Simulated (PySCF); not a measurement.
Core-level calculation, with input and output: C3H11NSi2

- system: C3H11NSi2, SMILES C=C(C)[SiH2]N[SiH3]
- method: delta-SCF UKS SCAN, pcX-2 on the ionised atom, pcseg-1 elsewhere, spin-free X2C (PySCF 2.14.0)

Figures and captions count atoms from 1; the log counts them from 0 in places.

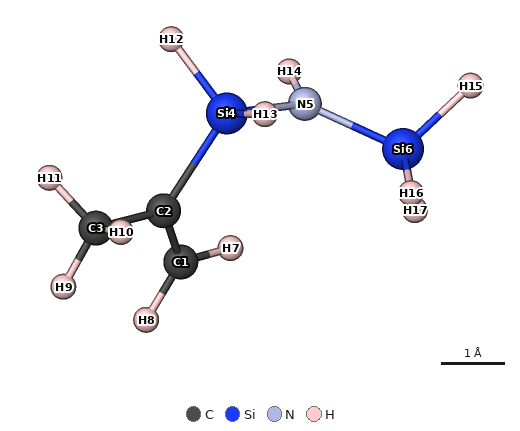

*The input geometry (ball-and-stick view, seen at a tilt; atoms are numbered from 1 in the order of the input).*

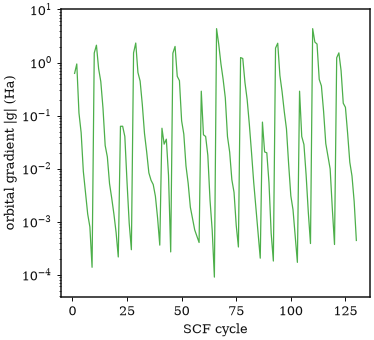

*Convergence of the self-consistent field: orbital gradient |g| against the SCF cycle.*

All cycles printed in the log are drawn one after another.

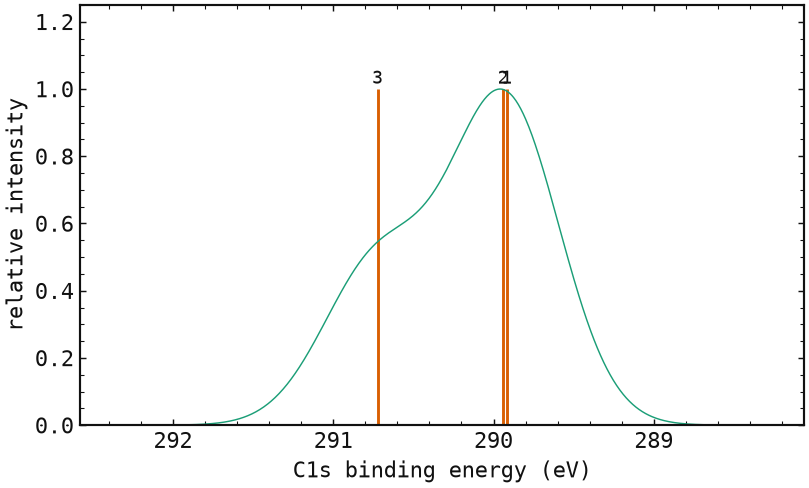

*C1s binding energies by ΔSCF of the atoms computed, labelled by atom number, with a Gaussian envelope of 0.8 eV full width.*

They run from 289.92 eV (atom 1) to 290.72 eV (atom 3).

The input and output of the run follow.

**The input**
```
{"job": {"kind": "xps"}, "charge": 0, "multiplicity": 1}
C     -1.424782     0.061146     1.141508
C     -1.448197     0.146231    -0.195574
C     -2.647529     0.634861    -0.955014
Si     0.082745    -0.351141    -1.168327
N      1.404577    -0.841885    -0.146377
Si     2.560235     0.180329     0.658582
H     -0.539008    -0.299052     1.675164
H     -2.287915     0.347773     1.755596
H     -3.479030     0.901543    -0.284382
H     -2.400554     1.522516    -1.561997
H     -3.011408    -0.130890    -1.661195
H     -0.253057    -1.490350    -2.080786
H      0.511607     0.812131    -2.007233
H      1.458037    -1.837580     0.049144
H      3.969059    -0.176331     0.301024
H      2.274991     1.579006     0.223680
H      2.448912     0.101409     2.150331
```

The first line tells a small driver script what to run in PySCF; the rest is the geometry in Å.

**Log**
```
ground state, core basis on atom 0 (C), 178 functions
  cycle   1  E = -755.63391134  |g| = 6.24e-01
  cycle   2  E = -755.50441608  |g| = 9.39e-01
  cycle   3  E = -755.72665834  |g| = 1.12e-01
  cycle   4  E = -755.72955135  |g| = 4.76e-02
  cycle   5  E = -755.73013740  |g| = 8.90e-03
  cycle   6  E = -755.73016068  |g| = 3.45e-03
  cycle   7  E = -755.73016341  |g| = 1.39e-03
  cycle   8  E = -755.73016199  |g| = 7.97e-04
  cycle   9  E = -755.73016234  |g| = 1.38e-04
  E(ground) = -755.80349596 Eh
hole in C 1s of atom 0
  cycle   1  E = -744.48785800  |g| = 1.51e+00
[... 11 cycles left out ...]
  E(ion) = -745.14924398 Eh   <S^2> = 0.7867   hole on atom = 1.000   binding energy = 289.917 eV
ground state, core basis on atom 1 (C), 178 functions
[... 6 cycles left out ...]
  E(ground) = -755.80509359 Eh
hole in C 1s of atom 1
[... 13 cycles left out ...]
  E(ion) = -745.15000398 Eh   <S^2> = 0.8474   hole on atom = 1.000   binding energy = 289.940 eV
ground state, core basis on atom 2 (C), 178 functions
[... 5 cycles left out ...]
  E(ground) = -755.80189229 Eh
hole in C 1s of atom 2
[... 13 cycles left out ...]
  E(ion) = -745.11801913 Eh   <S^2> = 0.7687   hole on atom = 1.000   binding energy = 290.723 eV
ground state, core basis on atom 3 (Si), 189 functions
[... 7 cycles left out ...]
  E(ground) = -755.86004169 Eh
hole in Si 1s of atom 3
[... 11 cycles left out ...]
  E(ion) = -688.00135469 Eh   <S^2> = 0.7522   hole on atom = 1.000   binding energy = 1846.529 eV
hole in Si 2p of atom 3
[... 10 cycles left out ...]
  E(ion) = -751.93232311 Eh   <S^2> = 0.7515   hole on atom = 1.003   binding energy = 106.879 eV
  2p3/2 = 106.646 eV   2p1/2 = 107.270 eV
ground state, core basis on atom 4 (N), 178 functions
[... 6 cycles left out ...]
  E(ground) = -755.81656689 Eh
hole in N 1s of atom 4
[... 11 cycles left out ...]
  E(ion) = -740.96466332 Eh   <S^2> = 0.7656   hole on atom = 1.000   binding energy = 404.141 eV
ground state, core basis on atom 5 (Si), 189 functions
[... 6 cycles left out ...]
  E(ground) = -755.85864222 Eh
hole in Si 1s of atom 5
[... 11 cycles left out ...]
  E(ion) = -687.98711506 Eh   <S^2> = 0.7522   hole on atom = 1.000   binding energy = 1846.878 eV
hole in Si 2p of atom 5
  cycle   1  E = -751.55346101  |g| = 1.23e+00
  cycle   2  E = -750.05294853  |g| = 1.52e+00
  cycle   3  E = -751.54155484  |g| = 7.07e-01
  cycle   4  E = -751.85166792  |g| = 1.71e-01
  cycle   5  E = -751.86456692  |g| = 1.43e-01
  cycle   6  E = -751.87394067  |g| = 4.64e-02
  cycle   7  E = -751.87501014  |g| = 1.32e-02
  cycle   8  E = -751.87508512  |g| = 7.27e-03
  cycle   9  E = -751.87511439  |g| = 2.39e-03
  cycle  10  E = -751.87511329  |g| = 4.42e-04
  E(ion) = -751.91785353 Eh   <S^2> = 0.7516   hole on atom = 1.003   binding energy = 107.234 eV
  2p3/2 = 107.008 eV   2p1/2 = 107.632 eV
```

**Key numbers**

```tsv
quantity	value
outcome	converged
hardware	1 CPU thread, shared host
wall time	1.8 min
peak memory	1.2 GiB
```
